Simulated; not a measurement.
**C2H10BNSi: density, localisation and related maps**

Input

```
crystal:
  periodic: [false, false, false]
  atoms:
    - { symbol: C, position_ang: [-1.7017, -1.0664, -0.5181] }
    - { symbol: C, position_ang: [-0.2724, -1.3155, -0.7402] }
    - { symbol: B, position_ang: [0.5781, -0.6457, 0.4034] }
    - { symbol: "N", position_ang: [1.7328, 0.4283, 0.1029] }
    - { symbol: Si, position_ang: [1.1011, 1.9423, 0.8292] }
    - { symbol: H, position_ang: [-2.3386, -1.48, -1.3448] }
    - { symbol: H, position_ang: [-2.0692, -1.4333, 0.4458] }
    - { symbol: H, position_ang: [-1.8993, 0.0911, -0.5585] }
    - { symbol: H, position_ang: [0.0479, -0.9032, -1.6878] }
    - { symbol: H, position_ang: [-0.0995, -2.4089, -0.7042] }
    - { symbol: H, position_ang: [0.4293, -0.9887, 1.5577] }
    - { symbol: H, position_ang: [1.6992, 0.5833, -0.9089] }
    - { symbol: H, position_ang: [2.0102, 3.0455, 0.5206] }
    - { symbol: H, position_ang: [0.9811, 1.8037, 2.324] }
    - { symbol: H, position_ang: [-0.2209, 2.2967, 0.3081] }
basis:
  gaussian: { orbitals: "6-31G" }
hamiltonian:
  xc: pbe0
relax:
  f_tol: 0.02
  max_steps: 50
output:
  orbitals: {}
```

Run with:

```sh
dft run input.yaml --threads 1 --pin off --max-ram 2048MiB --backend cpu --events-out ev --progress --plain --runs-dir out
```

The fields are those of the relaxed geometry.

The calculation used an electronic-structure code, RKS PBE0/6-31G.

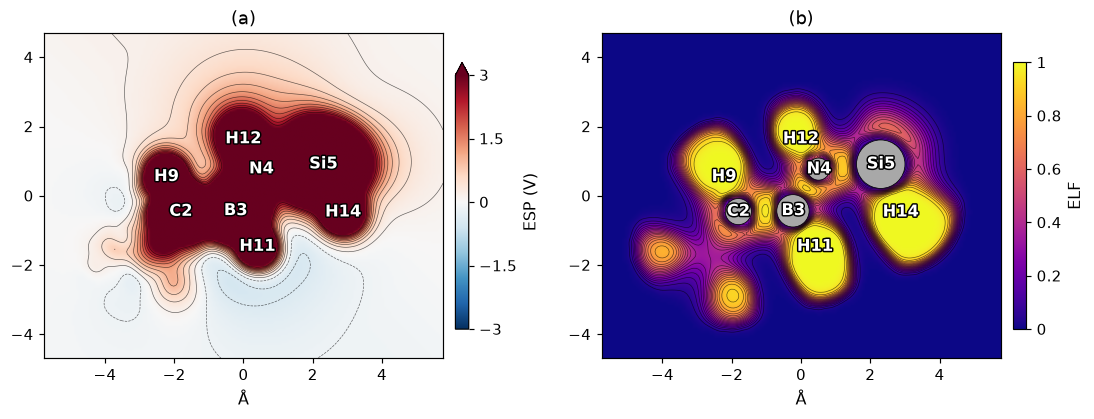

Figure 1. (a) molecular electrostatic potential; (b) ELF on the plane of atoms N4, Si5 and H14. Grey discs cover the atomic cores in the ELF map.

**Interpret the plot.**

The plane passes through C, B, N, Si and H nuclei.
B–N (1.41 Å): the ELF peaks at about 0.90 between the atoms (a shared but strongly polarised pair).
C–B (1.58 Å): the ELF peaks at about 0.95 between the atoms (localised, covalent bonding).
Si–N (1.80 Å): the ELF peaks at about 0.90 between the atoms, as expected for a polar covalent bond.
N–H (1.02 Å): the ELF climbs to about 1 towards the hydrogen, as it does in any bond to H: an ordinary covalent bond to hydrogen.
C–H (1.10 Å): the ELF climbs to about 1 towards the hydrogen (an ordinary covalent bond to hydrogen).
In this plane, outside the dense part of the molecule, the potential is most negative (−0.5 V) near H11.

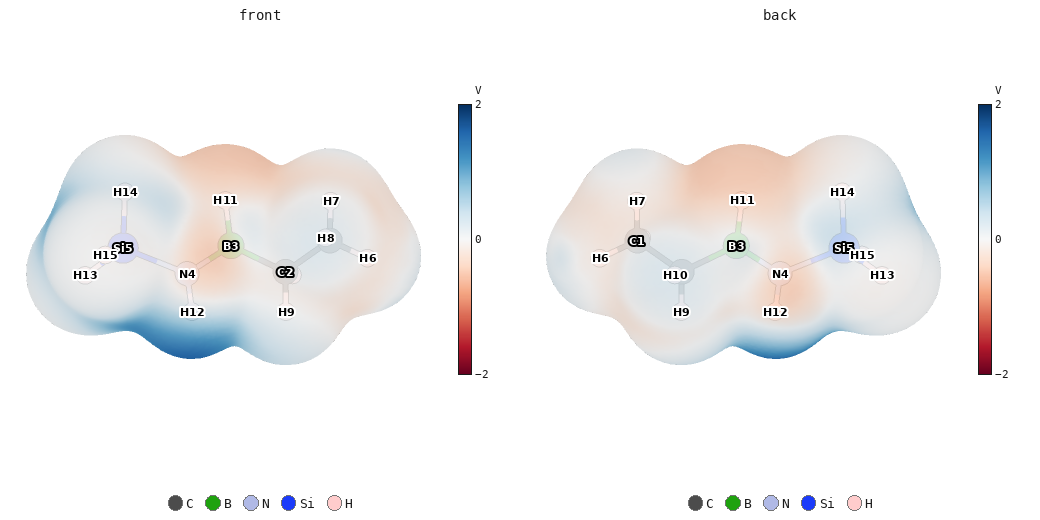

Figure 2. The molecular electrostatic potential painted on the density surface at 0.001 e/bohr³, seen from the front and from behind; the colour scale runs from red (negative) to blue (positive).

**Where is the surface potential most negative and most positive?**

The most negative region (about −0.5 V) lies over N4 and H11, the most positive (about +1.5 V) over H12.

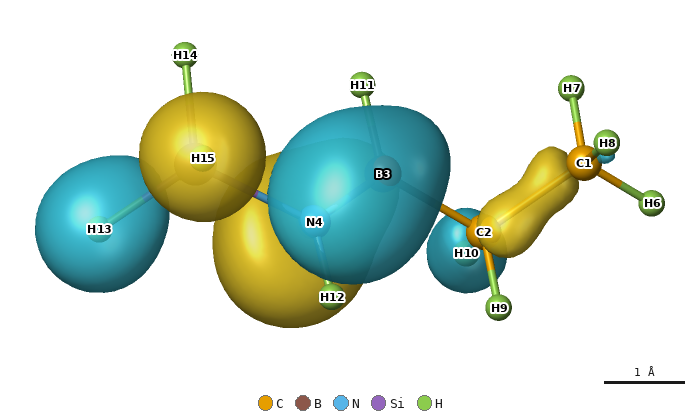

Figure 3. The HOMO at ±0.1 Å⁻³ᐟ² (yellow and cyan are the two phases), seen at a tilt.

**Where does this orbital lie, and at what energy?**

It lies mainly on N4 (about 55 %), B3 (about 15 %), H13 (about 5 %) and H15 (about 5 %). Its energy is −7.89 eV.

The PBE0/6-31G relaxation behind this (15 atoms in its input) needed 2.1 min on one thread of Arm Neoverse V1, with a peak memory of 0.17 GiB. The host was shared, and the program was a development build.
